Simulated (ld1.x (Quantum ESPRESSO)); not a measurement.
# A TM potential for Tb, from input to tests

Do these settings give a usable potential? It is generated, then checked for transferability, scattering, ghosts and hardness.

Method: ld1.x (Quantum ESPRESSO) 7.5, PBE, scalar-relativistic.

## 1. Settings

Typed settings, in words:

| Quantity | Value |
| --- | --- |
| element | terbium (Tb, Z = 65) |
| type | norm-conserving Troullier–Martins (Kleinman–Bylander form) |
| frozen core | [Xe] |
| valence charge | 11 |
| reference configuration | 4f9 5d0 6s2 6p0 |
| partial waves | 6s (bound): rc 2.60 bohr; 6p (bound, empty): rc 4.20 bohr; 4f (bound): rc 1.40 bohr; 5d (bound, empty): rc 2.80 bohr |
| local potential | the d channel |
| core correction | a·sin(br)/r model core inside 0.80 bohr |

The nodes and maxima of the atom's own shells, from an earlier all-electron run, set the scale for the radii.

All-electron outer shells of the reference configuration (PBE, scalar-relativistic, ld1.x):

```json
{"shell": "5s", "level (eV)": "-47.48", "outermost node (bohr)": "0.64", "outermost maximum (bohr)": "1.18"}
{"shell": "5p", "level (eV)": "-24.83", "outermost node (bohr)": "0.69", "outermost maximum (bohr)": "1.35"}
{"shell": "6s", "level (eV)": "-3.70", "outermost node (bohr)": "1.60", "outermost maximum (bohr)": "3.54"}
{"shell": "4f", "level (eV)": "-3.03", "outermost node (bohr)": "–", "outermost maximum (bohr)": "0.56"}
{"shell": "5d", "level (eV)": "-1.30", "outermost node (bohr)": "0.78", "outermost maximum (bohr)": "2.12"}
{"shell": "6p", "level (eV)": "-1.17", "outermost node (bohr)": "1.96", "outermost maximum (bohr)": "4.83"}
```

## 2. Generation

Tb.in

```
 &input
   title='Tb', zed=65., rel=1, dft='PBE', iswitch=3,
   config='[Xe] 4f9 5d0 6s2 6p0',
   nld=4, rlderiv=4.55, eminld=-2.0, emaxld=5.0, deld=0.02
 /
 &inputp
   pseudotype=2, tm=.true., lloc=2,
   nlcc=.true., rcore=0.80,
   file_pseudopw='Tb.UPF', file_wfcaegen='ae.wfc', file_wfcncgen='nc.wfc', file_beta='beta', file_chi='chi'
 /
4
6S  1  0   2.00   0.00  2.60  2.60  0.0
6P  2  1   0.00   0.00  4.20  4.20  0.0
4F  4  3   9.00   0.00  1.40  1.40  0.0
5D  3  2   0.00   0.00  2.80  2.80  0.0
 &test
   configts(1)='4f9 5d0 6s2 6p0'
 /
```

Launch:

```console
$ ld1.x < Tb.in > Tb.out
```

Output in Tb.out (without the banner and most projector matrices):

```text
     Program LD1 v.7.5
     --------------------------- All-electron run ----------------------------

     Tb
     scalar relativistic calculation

     atomic number is 65.00
     dft =PBE   lsd =0 sic =0 latt =0  beta=0.20 tr2=1.0E-14
     Exchange-correlation= PBE
                           (   1   4   3   4   0   0   0)
     mesh =1263 r(mesh) =  99.54529 a.u. xmin = -7.00 dx = 0.01250
     1 Ry =  13.60569312 eV, c = 137.03599908

     n l     nl                  e(Ry)          e(Ha)          e(eV)
     1 0     1S 1( 2.00)     -3811.8057     -1905.9029    -51862.2592
     2 0     2S 1( 2.00)      -631.8709      -315.9354     -8597.0414
     2 1     2P 1( 6.00)      -561.4285      -280.7143     -7638.6239
     3 0     3S 1( 2.00)      -140.1452       -70.0726     -1906.7726
     3 1     3P 1( 6.00)      -118.4253       -59.2126     -1611.2582
     4 0     4S 1( 2.00)       -27.7556       -13.8778      -377.6348
     4 1     4P 1( 6.00)       -20.6065       -10.3033      -280.3658
     3 2     3D 1(10.00)       -90.1443       -45.0722     -1226.4764
     5 0     5S 1( 2.00)        -3.4900        -1.7450       -47.4834
     5 1     5P 1( 6.00)        -1.8249        -0.9125       -24.8292
     4 2     4D 1(10.00)       -10.7983        -5.3992      -146.9188
     4 3     4F 1( 9.00)        -0.2226        -0.1113        -3.0293
     5 2     5D 1( 0.00)        -0.0956        -0.0478        -1.3001
     6 0     6S 1( 2.00)        -0.2723        -0.1361        -3.7045
     6 1     6P 1( 0.00)        -0.0861        -0.0431        -1.1719

     final scf error:  9.3E-15 reached in  29 iterations

     Etot =  -23417.890058 Ry,  -11708.945029 Ha, -318616.625721 eV

     Ekin =   25206.987023 Ry,   12603.493512 Ha,  342958.529995 eV
     Encl =  -57232.422066 Ry,  -28616.211033 Ha, -778686.771319 eV
     Eh   =    9119.289929 Ry,    4559.644965 Ha,  124074.260275 eV
     Exc  =    -511.744945 Ry,    -255.872472 Ha,   -6962.644673 eV

     normalization and overlap integrals

     s(1S/1S) =  1.000000  <r> =   0.0215  <r2> =    0.0006  r(max) =   0.0136
     s(2S/2S) =  1.000000  <r> =   0.0915  <r2> =    0.0099  r(max) =   0.0772
     s(2P/2P) =  1.000000  <r> =   0.0809  <r2> =    0.0080  r(max) =   0.0632
     s(3S/3S) =  1.000000  <r> =   0.2393  <r2> =    0.0655  r(max) =   0.2205
     s(3P/3P) =  1.000000  <r> =   0.2381  <r2> =    0.0657  r(max) =   0.2150
     s(4S/4S) =  1.000000  <r> =   0.5414  <r2> =    0.3309  r(max) =   0.5031
     s(4P/4P) =  1.000000  <r> =   0.5736  <r2> =    0.3743  r(max) =   0.5289
     s(3D/3D) =  1.000000  <r> =   0.2165  <r2> =    0.0551  r(max) =   0.1761
     s(5S/5S) =  1.000000  <r> =   1.3267  <r2> =    1.9829  r(max) =   1.1772
     s(5P/5P) =  1.000000  <r> =   1.5733  <r2> =    2.8232  r(max) =   1.3507
     s(4D/4D) =  1.000000  <r> =   0.6238  <r2> =    0.4517  r(max) =   0.5491
     s(4F/4F) =  1.000000  <r> =   0.9101  <r2> =    1.1651  r(max) =   0.5561
     s(5D/5D) =  1.000000  <r> =   3.4626  <r2> =   15.4701  r(max) =   2.1183
     s(6S/6S) =  1.000000  <r> =   4.1636  <r2> =   19.7612  r(max) =   3.5364
     s(6P/6P) =  1.000000  <r> =   5.9742  <r2> =   41.2636  r(max) =   4.8337

     ------------------------ End of All-electron run ------------------------

     --------------------- Generating NC pseudopotential ---------------------

      Generating local pot.: lloc=2, matching radius rcloc =   2.8000

      Computing core charge for nlcc:

       r > 0.81 : true rho core
       r < 0.81 : rho core = a sin(br)/r    a=  39.05  b=   3.16

      Integrated core pseudo-charge :  20.81

      Wfc   6S  rcut= 2.587  Using Troullier-Martins method

      Wfc   6P  rcut= 4.160  Using Troullier-Martins method

      Wfc   4F  rcut= 1.385  Using Troullier-Martins method

     ------------------- End of pseudopotential generation -------------------

     [... the all-electron block is printed once more ...]


     Computing logarithmic derivative in   4.56940
     Computing logarithmic derivative in   4.56940
     Computing the partial wave expansion
     R is outside the sphere for l=    0 j= 0.00
     R is outside the sphere for l=    1 j= 0.00
       no projector for channel:   2
     R is outside the sphere for l=    3 j= 0.00

     ---------------------- Testing the pseudopotential ----------------------

     Tb
     scalar relativistic calculation

     atomic number is 65.00   valence charge is 11.00
     dft =PBE   lsd =0 sic =0 latt =0  beta=0.20 tr2=1.0E-14
     mesh =1263 r(mesh) =  99.54529 xmin = -7.00 dx = 0.01250

     n l     nl             e AE (Ry)        e PS (Ry)    De AE-PS (Ry)
     4 3     4F   1( 9.00)       -0.22265       -0.22265       -0.00000
     3 2     5D   1( 0.00)       -0.09556       -0.09556       -0.00000
     1 0     6S   1( 2.00)       -0.27228       -0.27228       -0.00000
     2 1     6P   1( 0.00)       -0.08613       -0.08613       -0.00000

     eps = 6.9E-15  iter = 11

     Etot =  -23417.890058 Ry,  -11708.945029 Ha, -318616.625721 eV
     Etotps =  -132.927055 Ry,     -66.463527 Ha,   -1808.564717 eV

     Ekin =     246.200734 Ry,     123.100367 Ha,    3349.731633 eV
     Encl =    -207.682787 Ry,    -103.841393 Ha,   -2825.668263 eV
     Ehrt =      90.351396 Ry,      45.175698 Ha,    1229.293367 eV
     Ecxc =     -67.610872 Ry,     -33.805436 Ha,    -919.892779 eV
     (Ecc =     -41.717642 Ry,     -20.858821 Ha,    -567.597440 eV)
     Epseu=    -194.185526 Ry,     -97.092763 Ha,   -2642.028675 eV

     ---------------------- End of pseudopotential test ----------------------
```

It took 1.7 s on 1 thread of Neoverse-V2, shared host. This counts the later configuration tests of the new file too.

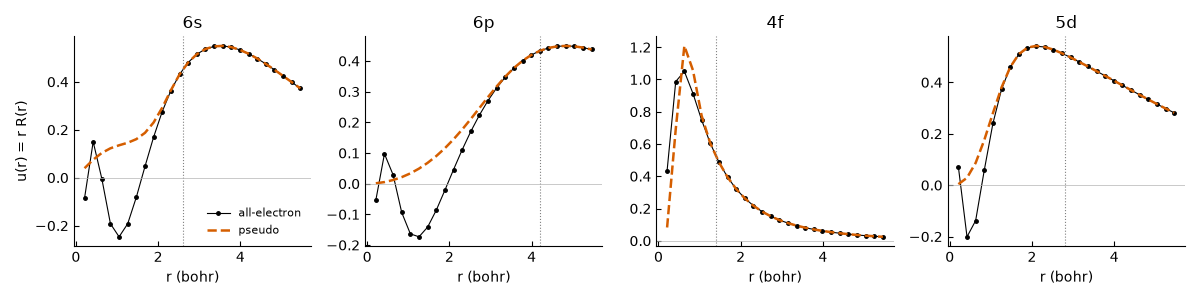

Bound waves of the atom and their pseudo partners (6s, 6p, 4f, 5d), with the matching radii dotted. The curves join 26 sampled radii, too few to resolve the innermost nodes.

## 3. Transferability test

Tb.test.in

```
 &input
   title='Tb', zed=65., rel=1, dft='PBE', iswitch=2,
   config='[Xe] 4f9 5d0 6s2 6p0'
 /
 &test
   file_pseudo='Tb.UPF', nconf=8,
   configts(1)='4f9 5d0 6s2 6p0',
   configts(2)='4f9 5d0 6s1 6p0',
   configts(3)='4f9 5d0 6s0 6p0',
   configts(4)='4f8 5d0 6s0 6p0',
   configts(5)='4f7 5d0 6s0 6p0',
   configts(6)='4f8 5d0 6s2 6p0',
   configts(7)='4f9 5d0.5 6s1.5 6p0',
   configts(8)='4f9 5d1 6s1 6p0'
 /
```

Launch:

```console
$ ld1.x < Tb.test.in > Tb.test.out
```

Tb.test.out, the pseudopotential blocks, each with the warnings that came before it:

```text
     ---------------------- Testing the pseudopotential ----------------------

     Tb
     scalar relativistic calculation

     atomic number is 65.00   valence charge is 11.00
     dft =PBE   lsd =0 sic =0 latt =0  beta=0.20 tr2=1.0E-14
     mesh =1263 r(mesh) =  99.54529 xmin = -7.00 dx = 0.01250

     n l     nl             e AE (Ry)        e PS (Ry)    De AE-PS (Ry)
     4 3     4F   1( 9.00)       -0.22265       -0.22265       -0.00000
     3 2     5D   1( 0.00)       -0.09556       -0.09556       -0.00000
     1 0     6S   1( 2.00)       -0.27228       -0.27228       -0.00000
     2 1     6P   1( 0.00)       -0.08613       -0.08613       -0.00000

     eps = 4.6E-15  iter = 10

     Etot =  -23417.890058 Ry,  -11708.945029 Ha, -318616.625721 eV
     Etotps =  -132.927056 Ry,     -66.463528 Ha,   -1808.564738 eV

     Ekin =     246.200732 Ry,     123.100366 Ha,    3349.731609 eV
     Encl =    -207.682788 Ry,    -103.841394 Ha,   -2825.668275 eV
     Ehrt =      90.351397 Ry,      45.175698 Ha,    1229.293377 eV
     Ecxc =     -67.610872 Ry,     -33.805436 Ha,    -919.892780 eV
     (Ecc =     -41.717642 Ry,     -20.858821 Ha,    -567.597440 eV)
     Epseu=    -194.185526 Ry,     -97.092763 Ha,   -2642.028669 eV

     ---------------------- End of pseudopotential test ----------------------

     Warning: n=2, l=1 expected 0 nodes, found 1
     ---------------------- Testing the pseudopotential ----------------------

     Tb
     [...]
     n l     nl             e AE (Ry)        e PS (Ry)    De AE-PS (Ry)
     4 3     4F   1( 9.00)       -0.68946       -0.69321        0.00375
     3 2     5D   1( 0.00)       -0.51132       -0.51393        0.00261
     1 0     6S   1( 1.00)       -0.64230       -0.64372        0.00142
     2 1     6P   1( 0.00)       -0.39677       -0.39677        0.00000

     eps = 2.5E-15  iter =  8

     Etot =  -23417.437082 Ry,  -11708.718541 Ha, -318610.462666 eV
     Etotps =  -132.473347 Ry,     -66.236673 Ha,   -1802.391706 eV
     dEtot_ae =       0.452976 Ry
     dEtot_ps =       0.453709 Ry,   Delta E=      -0.000733 Ry

     [...]
     ---------------------- End of pseudopotential test ----------------------

     ---------------------- Testing the pseudopotential ----------------------

     Tb
     [...]
     n l     nl             e AE (Ry)        e PS (Ry)    De AE-PS (Ry)
     4 3     4F   1( 9.00)       -1.23653       -1.24803        0.01150  !
     3 2     5D   1( 0.00)       -0.99868       -1.00854        0.00985  !
     1 0     6S   1( 0.00)       -1.05344       -1.06000        0.00656  !
     2 1     6P   1( 0.00)       -0.73916       -0.73916        0.00000

     eps = 8.3E-15  iter =  9

     Etot =  -23416.590081 Ry,  -11708.295041 Ha, -318598.938634 eV
     Etotps =  -131.622892 Ry,     -65.811446 Ha,   -1790.820673 eV
     dEtot_ae =       1.299977 Ry
     dEtot_ps =       1.304165 Ry,   Delta E=      -0.004188 Ry

     [...]
     ---------------------- End of pseudopotential test ----------------------

     Warning: n=1, l=0 expected 0 nodes, found 1
     Warning: n=4, l=3 expected 0 nodes, found 1
     ---------------------- Testing the pseudopotential ----------------------

     Tb
     [...]
     n l     nl             e AE (Ry)        e PS (Ry)    De AE-PS (Ry)
     4 3     4F   1( 8.00)       -2.51531       -2.75191        0.23660  !
     3 2     5D   1( 0.00)       -1.82132       -1.90467        0.08335  !
     1 0     6S   1( 0.00)       -1.67715       -1.67715        0.00000
     2 1     6P   1( 0.00)       -1.27135       -1.27135        0.00000

     eps = 3.9E-15  iter =  7

     Etot =  -23414.730380 Ry,  -11707.365190 Ha, -318573.636102 eV
     Etotps =  -129.651684 Ry,     -64.825842 Ha,   -1764.001023 eV
     dEtot_ae =       3.159679 Ry
     dEtot_ps =       3.275373 Ry,   Delta E=      -0.115694 Ry

     [...]
     ---------------------- End of pseudopotential test ----------------------

     ---------------------- Testing the pseudopotential ----------------------

     Tb
     [...]
     n l     nl             e AE (Ry)        e PS (Ry)    De AE-PS (Ry)
     4 3     4F   1( 7.00)       -3.99400       -4.53249        0.53849  !
     3 2     5D   1( 0.00)       -2.76209       -2.95654        0.19446  !
     1 0     6S   1( 0.00)       -2.38020       -2.38020        0.00000
     2 1     6P   1( 0.00)       -1.89022       -1.89022        0.00000

     eps = 3.5E-16  iter = 13

     Etot =  -23411.487406 Ry,  -11705.743703 Ha, -318529.513201 eV
     Etotps =  -126.027754 Ry,     -63.013877 Ha,   -1714.694940 eV
     dEtot_ae =       6.402652 Ry
     dEtot_ps =       6.899303 Ry,   Delta E=      -0.496651 Ry

     [...]
     ---------------------- End of pseudopotential test ----------------------

     ---------------------- Testing the pseudopotential ----------------------

     Tb
     [...]
     n l     nl             e AE (Ry)        e PS (Ry)    De AE-PS (Ry)
     4 3     4F   1( 8.00)       -1.29901       -1.52203        0.22301  !
     3 2     5D   1( 0.00)       -0.72104       -0.77840        0.05735  !
     1 0     6S   1( 2.00)       -0.75870       -0.76393        0.00523  !
     2 1     6P   1( 0.00)       -0.47078       -0.47078        0.00000

     eps = 7.6E-15  iter = 11

     Etot =  -23417.151455 Ry,  -11708.575728 Ha, -318606.576513 eV
     Etotps =  -132.092463 Ry,     -66.046232 Ha,   -1797.209516 eV
     dEtot_ae =       0.738603 Ry
     dEtot_ps =       0.834593 Ry,   Delta E=      -0.095990 Ry

     [...]
     ---------------------- End of pseudopotential test ----------------------

     ---------------------- Testing the pseudopotential ----------------------

     Tb
     [...]
     n l     nl             e AE (Ry)        e PS (Ry)    De AE-PS (Ry)
     4 3     4F   1( 9.00)       -0.18834       -0.18213       -0.00621  !
     3 2     5D   1( 0.50)       -0.07886       -0.07798       -0.00088
     1 0     6S   1( 1.50)       -0.26123       -0.26144        0.00022
     2 1     6P   1( 0.00)       -0.08257       -0.08296        0.00038

     eps = 6.5E-15  iter = 11

     Etot =  -23417.800269 Ry,  -11708.900135 Ha, -318615.404078 eV
     Etotps =  -132.836864 Ry,     -66.418432 Ha,   -1807.337605 eV
     dEtot_ae =       0.089789 Ry
     dEtot_ps =       0.090193 Ry,   Delta E=      -0.000404 Ry

     [...]
     ---------------------- End of pseudopotential test ----------------------

     ---------------------- Testing the pseudopotential ----------------------

     Tb
     [...]
     n l     nl             e AE (Ry)        e PS (Ry)    De AE-PS (Ry)
     4 3     4F   1( 9.00)       -0.16516       -0.15566       -0.00950  !
     3 2     5D   1( 1.00)       -0.06939       -0.06874       -0.00065
     1 0     6S   1( 1.00)       -0.25509       -0.25605        0.00096
     2 1     6P   1( 0.00)       -0.08227       -0.07907       -0.00320

     eps = 6.2E-15  iter = 12

     Etot =  -23417.708250 Ry,  -11708.854125 Ha, -318614.152090 eV
     Etotps =  -132.744076 Ry,     -66.372038 Ha,   -1806.075157 eV
     dEtot_ae =       0.181809 Ry
     dEtot_ps =       0.182981 Ry,   Delta E=      -0.001172 Ry

     [...]
     ---------------------- End of pseudopotential test ----------------------
```

The tests as a table, with energies relative to 4f9 5d0 6s2 6p0. A star marks tests that logged a warning.

```tsv
valence configuration	charge	ΔE all-electron (eV)	error AE − PS (meV)
4f9 5d0 6s1 6p0 *	+1	6.163	-10.0
4f9 5d0 6s0 6p0	+2	17.687	-57
4f8 5d0 6s0 6p0 *	+3	42.990	-1574
4f7 5d0 6s0 6p0	+4	87.113	-6757
4f8 5d0 6s2 6p0	+1	10.049	-1306
4f9 5d0.5 6s1.5 6p0	0	1.222	-5.5
4f9 5d1 6s1 6p0	0	2.474	-16
```

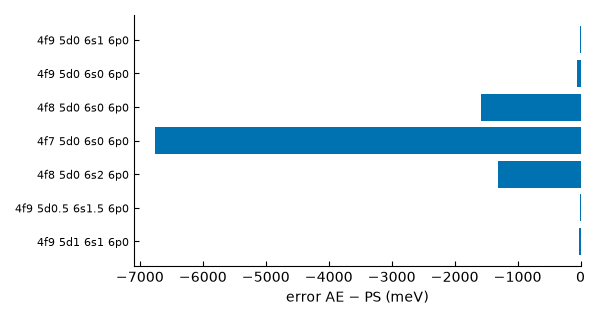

Error of the potential in each test configuration.

## 4. Logarithmic derivatives

Taken from the files of the generation run. The phase is arctan(r·u′/u) with u = r·R, unwrapped, with energies in Ry. A pole is an energy at which the radial function vanishes at the test radius. The pseudo phase is shifted by a multiple of π to meet the all-electron one at the reference energy. Levels narrower than the energy grid can be missing from the poles. The last column is the largest difference on the grid between −1 and +1 Ry.

```tsv
channel	radius (bohr)	reference (Ry)	poles AE	poles PS	window around the reference with phases within 0.05 rad (Ry)	largest difference near zero (rad)
s	4.57	-0.27	0.17, 2.83	-1.45, 0.17, 2.62	-1.4 to 1.3	0.004
p	4.57	-0.09	-1.83, 0.73, 3.61	-0.15, 0.77, 3.37	-0.1 to 2.0	3.136
d	4.57	-0.10	0.06, 1.88	0.06, 1.88, 4.97	below 3.2	0.001
f	4.57	-0.22	-0.23, 1.47, 3.75	-0.23, 1.50, 3.98	below 2.1	0.032
```

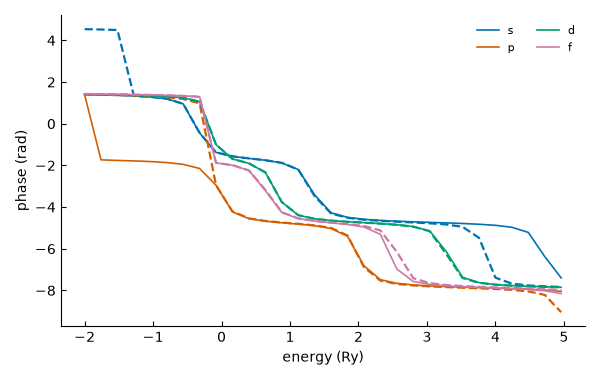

All-electron (solid) and pseudo (dashed) phases against energy.

## 5. Plane-wave convergence, by spherical Bessel functions

This step uses the generator's waves and projectors in a separate script. Basis: spherical Bessel functions vanishing at 20 bohr, q² up to the cutoff; potential fixed at the reference.

All-electron valence levels (Ry): 6s -0.2723, 6p -0.0861, 4f -0.2226, 5d -0.0956. The lowest levels of each channel (Ry) by cutoff; the last column sums, over occupied levels, occupation times the distance from the level at 400 Ry. A positive value at high cutoff is not a bound level.

| cutoff (Ry) | s #1 | s #2 | p #1 | p #2 | f #1 | d #1 | Σ f·Δε (mRy) |
| --- | --- | --- | --- | --- | --- | --- | --- |
| 8 | -1.1939 | -0.2664 | -0.0861 | 0.0454 | 0.0939 | -0.0633 | 2860.1 |
| 18 | -1.4444 | -0.2717 | -0.1551 | -0.0861 | 0.0939 | -0.0953 | 2849.7 |
| 35 | -1.4464 | -0.2722 | -0.1569 | -0.0861 | 0.0939 | -0.0955 | 2848.6 |
| 55 | -1.4467 | -0.2723 | -0.1570 | -0.0861 | 0.0939 | -0.0956 | 2848.4 |
| 90 | -1.4468 | -0.2723 | -0.1570 | -0.0861 | 0.0938 | -0.0956 | 2848.1 |
| 140 | -1.4468 | -0.2723 | -0.1570 | -0.0861 | -0.1012 | -0.0956 | 1092.6 |
| 230 | -1.4468 | -0.2723 | -0.1570 | -0.0861 | -0.2222 | -0.0956 | 4.1 |
| 400 | -1.4468 | -0.2723 | -0.1570 | -0.0861 | -0.2226 | -0.0956 | 0.0 |

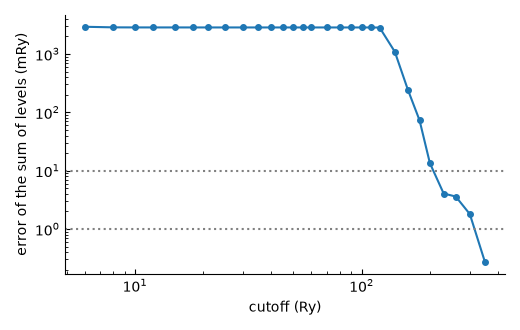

Occupation-weighted error of the valence levels against the cutoff; the dotted lines mark 10 and 1 mRy.

The sum stays within 10 mRy from 230 Ry and within 1 mRy only somewhere over 300 Ry. The sum leaves out empty levels, which can need more. Ghost test: ghost states, bound below the all-electron valence or empty levels of the same l: s at -19.7 eV, p at -2.14 eV.

## 6. What came out

```
                                                quantity                           value
               cutoffs for 10 and 1 mRy, occupied levels          230 Ry and over 300 Ry
                                            bound ghosts   s at -19.68 eV, p at -2.14 eV
                            largest test error (AE − PS)  -6757 meV, for 4f7 5d0 6s0 6p0
largest phase difference near zero energy, channels read                       3.136 rad
```

**Reading.** A bound ghost (s, p) makes it unfit for use: electrons can fall into a state that the atom doesn't have. The worst unpolarised test, 4f7 5d0 6s0 6p0, is off by 6757 meV on 87.1 eV; by total energies transferability rates as poor. That test lies far up in energy; among those under 40 eV, nearer to bonding, the largest error is 1306 meV. The potential is very hard: the looser tolerance needs 230 Ry. The tighter tolerance needs over 300 Ry, and converged work needs a cutoff nearer that. The slowest occupied level is 4f: taken alone it needs 230 Ry to come within 1 mRy, against 18 Ry for 6s. Near zero energy the largest phase difference among the channels read is 3.14 rad, in the p channel. A step near π is an extra or missing state, not a misfit of shape. The pseudo curves have poles with no partner nearby in the atom's: s at -1.45 Ry, p at -0.15 Ry. These are tests on the free atom; a crystal test is still owed.
